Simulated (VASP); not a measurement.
**Geometry relaxation of Pt (part 1 of 2)**

- system: Pt (1 atom in the cell)
- method: Kohn-Sham DFT of a periodic cell, r2SCAN with rVV10, VASP PAW PBE potentials, recommended, no spin polarisation (VASP 6.6.1)

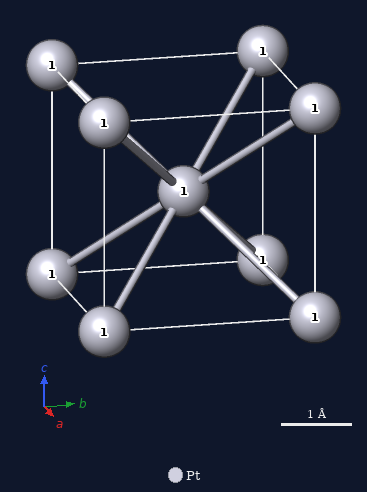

Fig. 1: The input geometry (ball-and-stick view of the cell 2 times as large as that of the calculation, set on its symmetry axes, seen slightly off an axis; atoms are numbered from 1 in the order of the input). Near neighbours in the crystal (not all of them lie inside the picture): Pt has 8 Pt at 2.70 Å.

INCAR
```
SYSTEM = Pt
  PREC = Accurate
  ENCUT = 600
  EDIFF = 1E-7
  ISMEAR = 0
  SIGMA = 0.1
  LREAL = .False.
  LASPH = .True.
  NELM = 60
  ALGO = Normal
  ISIF = 3
  LWAVE = .False.
  LCHARG = .False.
  METAGGA = R2SCAN
  LMIXTAU = .True.
  LUSE_VDW = .True.
  IVDW_NL = 2
  BPARAM = 11.95
  CPARAM = 0.0093
  IBRION = 2
  NSW = 90
  EDIFFG = -0.005
```

KPOINTS
```
Automatic mesh
0
Gamma
  18 18 18
  0 0 0
```

POSCAR
```
Pt
1.0
   -1.5570610900      1.5570610900      1.5570610900
    1.5570610900     -1.5570610900      1.5570610900
    1.5570610900      1.5570610900     -1.5570610900
Pt
1
Direct
    0.0000000000      0.0000000000      0.0000000000
```

Hardware: 1 thread of Intel Xeon @ 2.50GHz (Skylake/Cascade Lake), 192 GiB of memory available, shared host.

Launch command:
```bash
cat potpaw_PBE.64/Pt/POTCAR > POTCAR
mpirun -np 1 vasp_std > vasp.out
```

OSZICAR
```
N       E                     dE             d eps       ncg     rms          rms(c)
DAV:   1    -0.420550511308E+01   -0.42055E+01   -0.62694E+03  3582   0.121E+03
DAV:   2    -0.539975294203E+02   -0.49792E+02   -0.47956E+02  3742   0.209E+02
DAV:   3    -0.544972835324E+02   -0.49975E+00   -0.49677E+00  4068   0.215E+01
DAV:   4    -0.544991535852E+02   -0.18701E-02   -0.18699E-02  3840   0.141E+00
DAV:   5    -0.544991692824E+02   -0.15697E-04   -0.15697E-04  3808   0.121E-01    0.130E+01
DAV:   6    -0.507960806783E+02    0.37031E+01   -0.35911E+00  3538   0.161E+01    0.612E+00
DAV:   7    -0.511051752821E+02   -0.30909E+00   -0.61200E-01  3521   0.455E+00    0.447E+00
DAV:   8    -0.512132628939E+02   -0.10809E+00   -0.37478E-01  3532   0.391E+00    0.103E+00
DAV:   9    -0.512502570843E+02   -0.36994E-01   -0.51906E-02  3544   0.156E+00    0.170E-01
DAV:  10    -0.512535008821E+02   -0.32438E-02   -0.33099E-03  3579   0.412E-01    0.663E-02
DAV:  11    -0.512531030460E+02    0.39784E-03   -0.41551E-04  3751   0.205E-01    0.779E-02
DAV:  12    -0.512537842648E+02   -0.68122E-03   -0.51260E-04  3585   0.156E-01    0.390E-03
DAV:  13    -0.512537878539E+02   -0.35891E-05   -0.22111E-05  3797   0.430E-02    0.767E-03
DAV:  14    -0.512537894177E+02   -0.15639E-05   -0.24257E-06  3654   0.117E-02    0.147E-03
DAV:  15    -0.512537899927E+02   -0.57496E-06   -0.48658E-07  3642   0.583E-03    0.526E-04
DAV:  16    -0.512537900447E+02   -0.52022E-07   -0.97772E-08  1820   0.274E-03
   1 F= -.51253790E+02 E0= -.51252412E+02  d E =-.512538E+02
       N       E                     dE             d eps       ncg     rms          rms(c)
DAV:   1    -0.516924191056E+02   -0.43863E+00   -0.11739E+01  3535   0.362E+01    0.426E+00
DAV:   2    -0.511858459074E+02    0.50657E+00   -0.20272E+00  3533   0.109E+01    0.187E+00
DAV:   3    -0.512152525356E+02   -0.29407E-01   -0.53901E-02  3641   0.233E+00    0.158E+00
DAV:   4    -0.511909529914E+02    0.24300E-01   -0.24760E-01  3592   0.298E+00    0.825E-01
DAV:   5    -0.512214146198E+02   -0.30462E-01   -0.90152E-02  3517   0.201E+00    0.116E-01
DAV:   6    -0.512215708022E+02   -0.15618E-03   -0.12409E-03  3742   0.341E-01    0.302E-02
DAV:   7    -0.512217240898E+02   -0.15329E-03   -0.10545E-04  3572   0.124E-01    0.160E-02
DAV:   8    -0.512217356700E+02   -0.11580E-04   -0.16428E-05  3611   0.353E-02    0.695E-03
DAV:   9    -0.512217398413E+02   -0.41713E-05   -0.57677E-06  3570   0.232E-02    0.183E-03
DAV:  10    -0.512217400425E+02   -0.20117E-06   -0.12151E-07  3011   0.440E-03    0.168E-03
DAV:  11    -0.512217397930E+02    0.24945E-06   -0.80159E-08  1783   0.241E-03    0.384E-04
DAV:  12    -0.512217398706E+02   -0.77600E-07   -0.45023E-08  1820   0.214E-03
   2 F= -.51221740E+02 E0= -.51219947E+02  d E =0.320502E-01
       N       E                     dE             d eps       ncg     rms          rms(c)
DAV:   1    -0.515054021195E+02   -0.28366E+00   -0.62180E+00  3534   0.265E+01    0.350E+00
DAV:   2    -0.512463180811E+02    0.25908E+00   -0.92523E-01  3536   0.772E+00    0.845E-01
DAV:   3    -0.512536635112E+02   -0.73454E-02   -0.32235E-02  3646   0.187E+00    0.788E-01
DAV:   4    -0.512579635310E+02   -0.43000E-02   -0.10323E-02  3994   0.621E-01    0.502E-01
DAV:   5    -0.512583406445E+02   -0.37711E-03   -0.15538E-03  3937   0.322E-01    0.586E-02
DAV:   6    -0.512585978667E+02   -0.25722E-03   -0.84569E-04  3611   0.325E-01    0.181E-02
DAV:   7    -0.512586954087E+02   -0.97542E-04   -0.82701E-05  3573   0.112E-01    0.132E-02
DAV:   8    -0.512586953030E+02    0.10564E-06   -0.15907E-05  3616   0.320E-02    0.193E-03
DAV:   9    -0.512586964625E+02   -0.11595E-05   -0.37420E-07  3566   0.817E-03    0.470E-04
DAV:  10    -0.512586965107E+02   -0.48104E-07   -0.12549E-08  1764   0.164E-03
   3 F= -.51258697E+02 E0= -.51257215E+02  d E =-.490647E-02
       N       E                     dE             d eps       ncg     rms          rms(c)
DAV:   1    -0.512587106224E+02   -0.14160E-04   -0.31361E-04  3532   0.189E-01    0.236E-02
DAV:   2    -0.512586979150E+02    0.12707E-04   -0.49151E-05  3530   0.552E-02    0.756E-03
DAV:   3    -0.512586986958E+02   -0.78075E-06   -0.17156E-06  3639   0.133E-02    0.684E-03
DAV:   4    -0.512586989657E+02   -0.26990E-06   -0.15066E-06  3254   0.749E-03    0.307E-03
DAV:   5    -0.512586990018E+02   -0.36101E-07   -0.11970E-07  1788   0.330E-03
   4 F= -.51258699E+02 E0= -.51257220E+02  d E =-.490896E-02
```

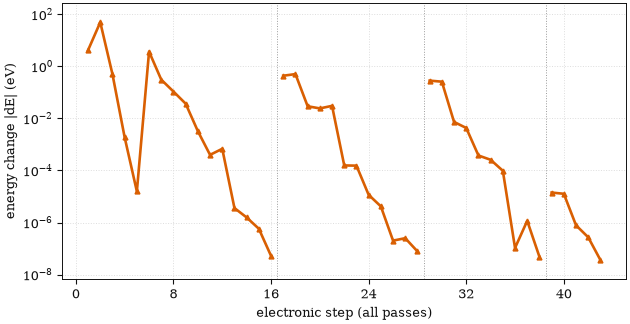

Fig. 2: Convergence of the self-consistent field: energy change |dE| against the electronic step. Each stretch between dotted lines is the SCF of one geometry step of a relaxation. The 4 ionic steps take 5 to 16 electronic steps each. The density is held fixed in the first few steps, and dE rises again when its update begins.

Parts of OUTCAR
```
SYSTEM = Pt
   PREC = Accurate
   ENCUT = 600
   EDIFF = 1E-7
   ISMEAR = 0
   LREAL = .False.
   LASPH = .True.
   NELM = 60
   ISIF = 3
   METAGGA = R2SCAN
   IVDW_NL = 2
   BPARAM = 11.95
   IBRION = 2
   NSW = 90
   EDIFFG = -0.005

 ion  position               nearest neighbor table
   1  0.000  0.000  0.000-

  LATTYP: Found a body centered cubic cell.
 ALAT       =     3.1141221800

  Lattice vectors:

 A1 = (  -1.5570610900,   1.5570610900,   1.5570610900)
 A2 = (   1.5570610900,  -1.5570610900,   1.5570610900)
 A3 = (   1.5570610900,   1.5570610900,  -1.5570610900)

Analysis of symmetry for initial positions (statically):
=====================================================================
 Subroutine PRICEL returns:
 Original cell was already a primitive cell.

 Routine SETGRP: Setting up the symmetry group for a
 body centered cubic supercell.

 Subroutine GETGRP returns: Found 48 space group operations
 (whereof 48 operations were pure point group operations)
 out of a pool of 48 trial point group operations.

The static configuration has the point symmetry O_h .

Analysis of symmetry for dynamics (positions and initial velocities):
=====================================================================
 Subroutine PRICEL returns:
 Original cell was already a primitive cell.

 Routine SETGRP: Setting up the symmetry group for a
 body centered cubic supercell.

 Subroutine GETGRP returns: Found 48 space group operations
 (whereof 48 operations were pure point group operations)
 out of a pool of 48 trial point group operations.

The dynamic configuration has the point symmetry O_h .

 Subroutine INISYM returns: Found 48 space group operations
 (whereof 48 operations are pure point group operations),
 and found     1 'primitive' translations

----------------------------------------------------------------------------------------

                                     Primitive cell

  volume of cell :      15.1000

  direct lattice vectors                    reciprocal lattice vectors
    -1.557061090  1.557061090  1.557061090     0.000000000  0.321117780  0.321117780
     1.557061090 -1.557061090  1.557061090     0.321117780  0.000000000  0.321117780
     1.557061090  1.557061090 -1.557061090     0.321117780  0.321117780  0.000000000

  length of vectors
     2.696908918  2.696908918  2.696908918     0.454129119  0.454129119  0.454129119

  position of ions in fractional coordinates (direct lattice)
     0.000000000  0.000000000  0.000000000

  ion indices of the primitive-cell ions
   primitive index   ion index
                 1           1

----------------------------------------------------------------------------------------

 KPOINTS: Automatic mesh

Automatic generation of k-mesh.
 Grid dimensions read from file:
 generate k-points for:   18   18   18

 Generating k-lattice:

  Cartesian coordinates                     Fractional coordinates (reciprocal lattice)
     0.000000000  0.017839877  0.017839877     0.055555556  0.000000000  0.000000000
     0.017839877  0.000000000  0.017839877     0.000000000  0.055555556  0.000000000
     0.017839877  0.017839877  0.000000000     0.000000000  0.000000000  0.055555556

  Length of vectors
     0.025229396  0.025229396  0.025229396

  Shift w.r.t. Gamma in fractional coordinates (k-lattice)
     0.000000000  0.000000000  0.000000000

 Subroutine IBZKPT returns following result:
 ===========================================

 Found    195 irreducible k-points:

 Following reciprocal coordinates:
            Coordinates               Weight
  0.000000  0.000000  0.000000      1.000000
  0.055556  0.000000  0.000000     12.000000
  0.111111  0.000000  0.000000     12.000000
  0.166667  0.000000  0.000000     12.000000
  0.222222  0.000000  0.000000     12.000000
  0.277778  0.000000  0.000000     12.000000
  0.333333  0.000000  0.000000     12.000000
  0.388889  0.000000  0.000000     12.000000
  0.444444  0.000000  0.000000     12.000000
  0.500000  0.000000  0.000000      6.000000
  0.055556  0.055556  0.000000     24.000000
  0.111111  0.055556  0.000000     48.000000
  0.166667  0.055556  0.000000     48.000000
  0.222222  0.055556 -0.000000     48.000000
  0.277778  0.055556 -0.000000     48.000000
  0.333333  0.055556  0.000000     48.000000
  0.388889  0.055556  0.000000     48.000000
  0.444444  0.055556  0.000000     48.000000
  0.111111  0.111111  0.000000     24.000000
  0.166667  0.111111  0.000000     48.000000
  0.222222  0.111111 -0.000000     48.000000
  0.277778  0.111111  0.000000     48.000000
  0.333333  0.111111  0.000000     48.000000
  0.388889  0.111111  0.000000     48.000000
 [... further k-points ...]
   k-points           NKPTS =    195   k-points in BZ     NKDIM =    195   number of bands    NBANDS=      9
   number of dos      NEDOS =    301   number of ions     NIONS =      1
   total plane-waves  NPLWV =  13824
   dimension x,y,z NGX =    24 NGY =   24 NGZ =   24
   dimension x,y,z NGXF=    48 NGYF=   48 NGZF=   48
   ions per type =               1
   NGX,Y,Z   is equivalent  to a cutoff of  14.79, 14.79, 14.79 a.u.
   NGXF,Y,Z  is equivalent  to a cutoff of  29.59, 29.59, 29.59 a.u.
 SYSTEM =  Pt
   PREC   = accura    normal or accurate (medium, high low for compatibility)
   ISTART =      0    job   : 0-new  1-cont  2-samecut
   ICHARG =      2    charge: 1-file 2-atom 10-const
   ISPIN  =      1    spin polarized calculation?
   LNONCOLLINEAR =      F non collinear calculations
   LSORBIT =      F    spin-orbit coupling
   LASPH  =      T    aspherical Exc in radial PAW
   ENCUT  =  600.0 eV  44.10 Ry    6.64 a.u.   5.39  5.39  5.39*2*pi/ulx,y,z
   NELM   =     60;   NELMIN=  2; NELMDL= -5     # of ELM steps
   EDIFF  = 0.1E-06   stopping-criterion for ELM
   LREAL  =      F    real-space projection
   EDIFFG = -.5E-02   stopping-criterion for IOM
   NSW    =     90    number of steps for IOM
   IBRION =      2    ionic relax: 0-MD 1-quasi-New 2-CG
   NFREE  =      1    steps in history (QN), initial steepest desc. (CG)
   ISIF   =      3    stress and relaxation
   ISYM   =      2    0-nonsym 1-usesym 2-fastsym
   POTIM  = 0.5000    time-step for ionic-motion
   TEBEG  =    0.0;   TEEND  =   0.0 temperature during run
   PSTRESS=    0.0 pullay stress
   NELECT =      10.0000    total number of electrons
   NUPDOWN=      -1.0000    fix difference up-down
   EMIN   =  10.00;   EMAX   =-10.00  energy-range for DOS
   EFERMI =   0.00;   METHOD = LEGACY
   ISMEAR =     0;   SIGMA  =   0.10  broadening in eV -4-tet -1-fermi 0-gaus
   EFERMI_NEDOS =   21; number of points for ismear=-14 and -15
   IALGO  =     38    algorithm
   IMIX   =      4    mixing-type and parameters
     AMIX     =   0.40;   BMIX     =  1.00
     AMIX_MAG =   1.60;   BMIX_MAG =  1.00
  volume/ion in A,a.u.               =      15.10       101.90
  Fermi-wavevector in a.u.,A,eV,Ry     =   1.426973  2.696589 27.704901  2.036253
  Thomas-Fermi vector in A             =   2.547193
   LORBIT       =      0    0 simple, 1 ext, 2 COOP (PROOUT), +10 PAW based schemes
   METAGGA = R2SCAN    functional components
   LHFCALC =     F    Hartree Fock is set to
   AEXX    =    0.0000 exact exchange contribution
   IVDW_NL    =     2    kernel type
   BPARAM     =11.9500
   IVDW    =     0    specifies the selected vdW correction
   LEPSILON=     F    determine dielectric tensor
   LRPA    =     F    only Hartree local field effects (RPA)
 conjugate gradient relaxation of ions
 non-spin polarized calculation
 Gauss-broadening in eV      SIGMA  =   0.10
  energy-cutoff  :      600.00
  volume of cell :       15.10
 maximum number of plane-waves:       531
 NGX is ok and might be reduce to    24
   NGX = 11   NGY = 11   NGZ = 11

--------------------------------------- Ionic step        1  -------------------------------------------

 number of electron      10.0000001 magnetization

 Free energy of the ion-electron system (eV)
  ---------------------------------------------------
  ext. energy  EPLUGINS =         0.00000000
  ---------------------------------------------------
  free energy    TOTEN  =       -51.25379004 eV

  energy without entropy =      -51.25103362  energy(sigma->0) =      -51.25241183

------------------------ aborting loop because EDIFF is reached ----------------------------------------

  FORCE on cell =-STRESS in cart. coord.  units (eV):
  Direction    XX          YY          ZZ          XY          YZ          ZX
  --------------------------------------------------------------------------------------
  -------------------------------------------------------------------------------------
  Total        0.5192193      0.5192193      0.5192193      0.0000000      0.0000000     -0.0000000
  in kB       55.0914838     55.0914838     55.0914838      0.0000000      0.0000000     -0.0000000
  external PRESSURE =      55.0914838 kB  Pullay stress =       0.0000000 kB

 VOLUME and BASIS-vectors are now :
```

The VASP run behind this took 8.6 min of wall time on one MPI rank of Intel Xeon Platinum 8175M (Skylake/Cascade Lake). The machine was shared, so the time is rough.
